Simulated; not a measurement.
# CaGeBH (built on the sites of a database entry of CaGaGeH): cost and accuracy of phonon frequencies, part 4 of 4

Which level is worth its cost for the vibrations of CaGeBH (built on the sites of a database entry of CaGaGeH)?

DFT PBEsol, scalar-relativistic, plane waves, PAW (the session's first sound run).

So far, highest optical mode at the zone centre (no LO-TO term) (cm⁻¹): step 5 (phonons at this level, cutoff 420 eV, k-mesh 9×9×8, PBEsol, PAW) 1942; step 7 (phonons at this level, cutoff 420 eV, k-mesh 9×9×8 (run 2), LDA, PAW) 1968; step 9 (phonons at this level, cutoff 420 eV, k-mesh 9×9×8 (run 3), PBE, PAW) 1957; step 11 (phonons at this level, cutoff 250 eV, k-mesh 9×9×8, PBEsol) 1911; step 13 (phonons at this level, cutoff 500 eV, k-mesh 9×9×8, r2SCAN+rVV10, PAW) 1997.

The structure was built from a prototype and need not be the compound's stable phase.

In doubt: the program warns that the response may not be converged on this k-mesh (steps 5, 7, 9, 11, 15), which bears on the force constants and all frequencies.

## Step 14: Relaxation at the next level, cutoff 500 eV, k-mesh 9×9×8 (run 2)

The meta-GGA r2SCAN uses the kinetic energy density and often gives cells nearer experiment than a GGA. The cell is relaxed at this level first, starting from the base cell; the level goes from PBEsol, PAW to r2SCAN, PAW, with a cutoff of 500 eV.

This step: DFT r2SCAN, scalar-relativistic, plane waves, PAW.

input.yaml reads:

```yaml
crystal:
  lattice:
    - [3.6570500959, 2.644e-06, 0.0]
    - [-1.8285273377, 3.1670969639, 0.0]
    - [0.0, 0.0, 4.4953398932]
  atoms:
    - { symbol: Ca, position: [0.3333333333, 0.6666666667, -0.0175008999] }
    - { symbol: B, position: [0.0, 0.0, 0.5951904029] }
    - { symbol: Ge, position: [0.6666666667, 0.3333333333, 0.4618869984] }
    - { symbol: H, position: [0.0, 0.0, 0.8792234987] }
kpoints:
  mp_grid: { grid: [9, 9, 8] }
hamiltonian:
  xc: r2scan
scf:
  occupations: { method: fixed }
output:
  forces: true
  stress: true
  eigenvalues: true
relax:
  adjacent_minimum: "off"
  f_tol: 0.001
  max_steps: 60
  cell: { stress_tol: 0.01 }
```

On the command line:

```
dft run input.yaml --threads 8 --pin off --max-ram 14336MiB --backend cpu --events-out ev --progress --plain --runs-dir out
```

Numbers of over 12 decimals in the logs are rounded to 6 here.

What it wrote:

```text
[...]
Crystal: 4 atoms, lattice volume = 52.066 Å³
Basis set: ecut = 500 eV, 1349 PW (Γ), exchange–correlation on 108×108×144 points (64 copies of the dense FFT grid, shifted against one another)
Bands: 18, of which v1, the nominal top of the filled ones, is band 14 counted from 1 (13 counted from 0)
Symmetry: 6 space group operations
[...]
cell:  # Å, volume = 53.5160 Å³
    - [3.679248, 2.6600362499106456e-6, -1.4584139310079634e-18]
    - [-1.839626, 3.186321, 7.292076960212782e-18]
    - [-1.7927265917665088e-18, 9.315254700885878e-18, 4.564939]
  atoms:
    - { symbol: Ca, position: [0.333333, 0.666667, -0.015631] }
    - { symbol: B, position: [0, 2.739968099038148e-19, 0.597198] }
    - { symbol: Ge, position: [0.666667, 0.333333, 0.463208] }
    - { symbol: H, position: [-2.364664201639746e-19, -7.09398865673696e-19, 0.874025] }
[key lines of the parts left out:]
SCF converged after 7 iterations
Free energy (F): -6298.607386 eV
Fermi energy:    9.321780 eV
P = ⅓ Tr σ = 0.0058 GPa (0.058 kbar)
```

The job ended after 18 s (8 threads of Arm Neoverse V2, shared host; peak memory 0.62 GiB).

The volume is 13.38 Å³/atom, +2.8 % against the base level.

## Step 15: Phonons at this level, cutoff 500 eV, k-mesh 9×9×8 (run 2)

Phonons at this level's own cell.

input.yaml reads:

```yaml
crystal:
  lattice:
    - [3.6792476503, 2.66e-06, 0.0]
    - [-1.8396261288, 3.1863206019, 0.0]
    - [0.0, 0.0, 4.5649385203]
  atoms:
    - { symbol: Ca, position: [0.3333333333, 0.6666666667, -0.0156311128] }
    - { symbol: B, position: [0.0, 0.0, 0.5971981255] }
    - { symbol: Ge, position: [0.6666666667, 0.3333333333, 0.4632076374] }
    - { symbol: H, position: [0.0, 0.0, 0.87402535] }
kpoints:
  mp_grid: { grid: [9, 9, 8] }
hamiltonian:
  xc: r2scan
scf:
  occupations: { method: fixed }
output:
  eigenvalues: true
phonons:
  method: dfpt
  dielectric: true
  rigid_motions: translations
```

What it wrote:

```text
[...]
Crystal: 4 atoms, lattice volume = 53.516 Å³
Basis set: ecut = 500 eV, 1385 PW (Γ), exchange–correlation on 162×162×216 points (216 copies of the dense FFT grid, shifted against one another)
Bands: 18, of which v1, the nominal top of the filled ones, is band 14 counted from 1 (13 counted from 0)
Symmetry: 6 space group operations
k-points: 185 of 648 (irreducible under 2 space group operations, time reversal used)
[...]
optical modes at Γ + LO–TO along q̂ = [1.0000, 0.0000, 0.0000]:
      ω (cm⁻¹)  modes    IR ((D/Å)²/amu)
[...]
optical modes at Γ + LO–TO along q̂ = [0.0000, 1.0000, 0.0000]:
      ω (cm⁻¹)  modes    IR ((D/Å)²/amu)
[...]
optical modes at Γ + LO–TO along q̂ = [0.0000, 0.0000, 1.0000]:
      ω (cm⁻¹)  modes    IR ((D/Å)²/amu)
[...]
435.40      1             2.8683
        527.68      2             4.2345
       1133.98      2            33.7026
       2052.79      1            53.1909
[key lines of the parts left out:]
SCF converged after 9 iterations
Free energy (F): -6298.607388 eV
Fermi energy:    9.321779 eV
```

It took 2.6 min on 8 threads; peak memory 2.3 GiB.

The highest optical mode at the zone centre (no LO-TO term) is 1999.7 cm⁻¹, +57.8 cm⁻¹ against the base run, at a volume +2.8 % from the base. Acoustic zeros apart, the lowest mode solved is real, 195 cm⁻¹.

The log warns of the k mesh: “the force constants stand on the 9×9×8 k-mesh, whose period is 11.51 times the interband length at k = (0.0000, 0.0000, -0.5000), direct gap 2.530 eV, under 14: take them and everything formed from them as unconverged”.

## Step 16: Relaxation at the next level, cutoff 1116 eV, k-mesh 6×6×6

B3LYP is a hybrid fitted on molecules; it is tried here to see how it carries over to a solid. Norm-conserving potentials are used, which need a higher cutoff. The cell is relaxed at this level first, starting from the base cell; the level goes from PBEsol, PAW to B3LYP, NC, with a 6×6×6 k mesh and a cutoff of 1116 eV. More than one thing changes, so a shift can't be laid on one alone.

This step: DFT B3LYP, scalar-relativistic, plane waves, norm-conserving pseudopotentials.

input.yaml reads:

```yaml
crystal:
  lattice:
    - [3.6570500959, 2.644e-06, 0.0]
    - [-1.8285273377, 3.1670969639, 0.0]
    - [0.0, 0.0, 4.4953398932]
  atoms:
    - { symbol: Ca, position: [0.3333333333, 0.6666666667, -0.0175008999] }
    - { symbol: B, position: [0.0, 0.0, 0.5951904029] }
    - { symbol: Ge, position: [0.6666666667, 0.3333333333, 0.4618869984] }
    - { symbol: H, position: [0.0, 0.0, 0.8792234987] }
kpoints:
  mp_grid: { grid: [6, 6, 6] }
hamiltonian:
  xc: b3lyp
  pseudopotentials: { kind: nc }
scf:
  occupations: { method: fixed }
output:
  forces: true
  stress: true
  eigenvalues: true
relax:
  adjacent_minimum: "off"
  f_tol: 0.001
  max_steps: 60
  cell: { stress_tol: 0.01 }
```

What it wrote:

```text
[...]
davidson cushion auto → on  (no smearing: the cushion is to keep the highest requested band from converging to the state above it; pin scf.eigensolver.cushion to override)
Crystal: 4 atoms, lattice volume = 52.066 Å³
Basis set: ecut = 1116 eV, 4345 PW (Γ), exchange–correlation on 80×80×100 points (8 copies of the dense FFT grid, shifted against one another)
[...]
cell:  # Å, volume = 54.6710 Å³
    - [3.696653, 2.67262013534573e-6, -2.6040817647344075e-18]
    - [-1.848329, 3.201394, 1.3020421867477485e-17]
    - [-3.2010162050132913e-18, 1.663292182327676e-17, 4.619652]
  atoms:
    - { symbol: Ca, position: [0.333333, 0.666667, -0.013197] }
    - { symbol: B, position: [1.175353674887078e-19, 3.526059062221705e-19, 0.597774] }
    - { symbol: Ge, position: [0.666667, 0.333333, 0.463692] }
    - { symbol: H, position: [-3.9542084589776666e-19, -1.1862618774754235e-18, 0.870531] }
[key lines of the parts left out:]
Free energy (F): -3498.706446 eV
Fermi energy:    9.183105 eV
P = ⅓ Tr σ = -0.0035 GPa (-0.035 kbar)
```

It took 12 min on 8 threads; peak memory 7.2 GiB; 1.6 h of CPU time.

The volume is 13.67 Å³/atom, +5.0 % against the base level.

## Step 17: Phonons at this level, cutoff 1116 eV, k-mesh 6×6×6

Phonons at this level's own cell. They come from finite displacements.

input.yaml, the sections that differ from step 16:

```yaml
crystal:
  lattice:
    - [3.696653139, 2.6726e-06, 0.0]
    - [-1.8483288841, 3.201394191, 0.0]
    - [0.0, 0.0, 4.619651527]
  atoms:
    - { symbol: Ca, position: [0.3333333333, 0.6666666667, -0.0131972959] }
    - { symbol: B, position: [0.0, 0.0, 0.5977741368] }
    - { symbol: Ge, position: [0.6666666667, 0.3333333333, 0.463692042] }
    - { symbol: H, position: [0.0, 0.0, 0.8705311172] }
output:
  eigenvalues: true
phonons:
  method: fd
  supercell: [1, 1, 1]
# kpoints, hamiltonian, scf: as in step 16
# relax: removed
```

What it wrote:

```text
[...]
Crystal: 4 atoms, lattice volume = 54.671 Å³
Basis set: ecut = 1116 eV, 4651 PW (Γ), exchange–correlation on 135×135×162 points (27 copies of the dense FFT grid, shifted against one another)
Bands: 18, of which v1, the nominal top of the filled ones, is band 14 counted from 1 (13 counted from 0)
Symmetry: 6 space group operations
k-points: 34 of 216 (time reversal used)
[...]
k-point 1: bands = [... 10 lower, 1.7667, 7.7818, 8.7148, 8.7148, 12.6324, 13.7926, 13.7926, 14.4915]
  k-point 2: bands = [... 10 lower, 1.0203, 8.6937, 8.9487, 8.9487, 12.7975, 13.0214, 13.0214, 13.8879]
  k-point 33: bands = [... 10 lower, 0.3854, 4.1776, 5.1413, 7.3622, 13.2578, 14.5173, 14.8743, 15.5333]
[...]
ASR residual: 4.372e-4 → 0.000e0 eV/Å²; symmetrization residual: 8.354e-5 eV/Å²
  largest component of a force at the reference: 7.0e-4 eV/Å
  ASR residual per site (eV/Å²): 6.36e-5 4.98e-5 4.37e-4 6.64e-6
[...]
[key lines of the parts left out:]
Free energy (F): -3498.706446 eV
Fermi energy:    9.183109 eV
```

Wall time 20 min (8 threads); peak memory 13 GiB; 2.4 h of CPU time.

Without the LO-TO term. Patterns of degenerate modes are one choice out of their space. The modes at Γ (shares of kinetic energy by element, %):

| mode | frequency (cm⁻¹) | symmetry | Ca % | B % | Ge % | H % |
| --- | --- | --- | --- | --- | --- | --- |
| 1 | 0.0 | acoustic | 32 | 9 | 58 | 1 |
| 2 | 0.0 | acoustic | 32 | 9 | 58 | 1 |
| 3 | 0.0 | acoustic | 32 | 9 | 58 | 1 |
| 4 | 182.3 | E | 67 | 1 | 32 | 0 |
| 5 | 182.3 | E | 67 | 1 | 32 | 0 |
| 6 | 197.1 | A1 | 68 | 5 | 27 | 0 |
| 7 | 434.2 | A1 | 0 | 79 | 15 | 6 |
| 8 | 520.0 | E | 1 | 89 | 10 | 1 |
| 9 | 520.0 | E | 1 | 89 | 10 | 1 |
| 10 | 1110.3 | E | 1 | 1 | 0 | 98 |
| 11 | 1110.3 | E | 1 | 1 | 0 | 98 |
| 12 | 2009.9 | A1 | 0 | 7 | 0 | 93 |

The highest optical mode at the zone centre (no LO-TO term) is 2009.9 cm⁻¹, +68.0 cm⁻¹ against the base run, at a volume +5.0 % from the base. Acoustic zeros apart, the lowest mode solved is real, 182 cm⁻¹.

## Step 18: The series together

Times are for 8 threads of Arm Neoverse V2, shared host. The series side by side:

| no. | level | highest optical mode at the zone centre (no LO-TO term) (cm⁻¹) | volume per atom (Å³) | lowest optical zone-centre mode (cm⁻¹) | time | memory (GiB) |
| --- | --- | --- | --- | --- | --- | --- |
| 1 | PBEsol, PAW | 1942 | 13.02 | 197.9 | 44 s | 1.3 |
| 2 | LDA, PAW | 1968 | 12.55 | 205.2 | 40 s | 1.2 |
| 3 | PBE, PAW | 1957 | 13.57 | 186.8 | 44 s | 1.3 |
| 4 | PBEsol, PAW, 250 eV | 1911 | 12.97 | 204.2 | 61 s | 1.5 |
| 5 | r2SCAN+rVV10, PAW | 1997 | 13.24 | 199.5 | 39 s | 0.93 |
| 6 | r2SCAN, PAW | 2000 | 13.38 | 195.5 | 2.6 min | 2.3 |
| 7 | B3LYP, NC | 2010 | 13.67 | 182.3 | 20 min | 13 |

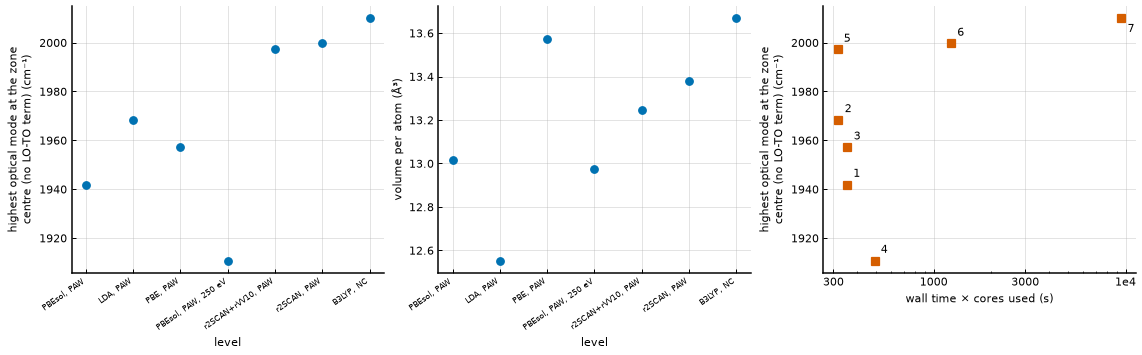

The series as plots; the last panel sets the first result against cost, with the runs numbered as in the table.

## Step 19: The ladder

All rungs together, with their cost.

Cost is the CPU time of the rung's last relaxation and its phonon run, which differ in method or in what they compute, so the costs are not like for like. Ladder, by row:

| level | volume (Å³/atom) | gap on mesh (eV) | highest optical mode at Γ (cm⁻¹) | lowest solved mode, acoustic zeros apart (cm⁻¹) | highest frequency (cm⁻¹) | zero-point energy (eV/cell) | mean ε∞ | core-minutes |
| --- | --- | --- | --- | --- | --- | --- | --- | --- |
| PBEsol, PAW | 13.02 | 0.706 | 1942 | 197.9 | – | – | 12.28 | 5.7 |
| LDA, PAW | 12.55 | 0.583 | 1968 | 205.2 | – | – | 12.47 | 5.9 |
| PBE, PAW | 13.57 | 0.955 | 1957 | 186.8 | – | – | 11.89 | 6.8 |
| PBEsol, PAW, 250 eV | 12.97 | 0.625 | 1911 | 204.2 | – | – | 12.41 | 9.8 |
| r2SCAN+rVV10, PAW | 13.24 | 1.076 | 1997 | 199.5 | – | – | – | 7.5 |
| r2SCAN, PAW | 13.38 | 1.142 | 2000 | 195.5 | – | – | 10.72 | 21.7 |
| B3LYP, NC | 13.67 | 2.18 | 2010 | 182.3 | – | – | – | 235.5 |

## Step 20: What came out

| Item | Value |
| --- | --- |
| highest optical mode at the zone centre (no LO-TO term), PBEsol, PAW | 1942 cm⁻¹ |
| highest optical mode at the zone centre (no LO-TO term), LDA, PAW | 1968 cm⁻¹ |
| highest optical mode at the zone centre (no LO-TO term), PBE, PAW | 1957 cm⁻¹ |
| highest optical mode at the zone centre (no LO-TO term), PBEsol, PAW, 250 eV | 1911 cm⁻¹ |
| highest optical mode at the zone centre (no LO-TO term), r2SCAN+rVV10, PAW | 1997 cm⁻¹ |
| highest optical mode at the zone centre (no LO-TO term), r2SCAN, PAW | 2000 cm⁻¹ |
| highest optical mode at the zone centre (no LO-TO term), B3LYP, NC | 2010 cm⁻¹ |

What this shows: Across the rungs the highest optical mode at the zone centre (no LO-TO term) spans 1911 cm⁻¹ (PBEsol, PAW, 250 eV) to 2010 cm⁻¹ (B3LYP, NC), a spread of 5.1 % of the base value, while the cell spans 12.55 (LDA, PAW) to 13.67 Å³/atom (B3LYP, NC). The phonon runs cost from 4.7 min (LDA, PAW) to 2.4 h (B3LYP, NC) of CPU time. The rungs differ in method, mesh or in what they compute (field response, Raman tensors), so these times are not like for like. The lowest optical mode at Γ spans 182 cm⁻¹ (B3LYP, NC) to 205 cm⁻¹ (LDA, PAW). Each level has its own relaxed cell, and hybrids run on coarser k meshes. With the field response the log warns that the k mesh is coarse for the force constants too, so the frequencies may not be converged. The program warns that a cutoff lies under the one recommended for the potentials. The starting cell was built on a prototype and not taken from a measurement, so the phase need not exist. These are harmonic frequencies at zero temperature: anharmonic shifts, linewidths and thermal expansion are left out.

[Logs are printed without paths, hosts, clocks, repeated set-up lines and the standing remarks that a program may print on its own settings, such as how far it seeks lower states.]

[Hosts, paths, dates, database ids (printed as entryN), source tags and the programs' standing remarks are cut or masked in the printed files.]
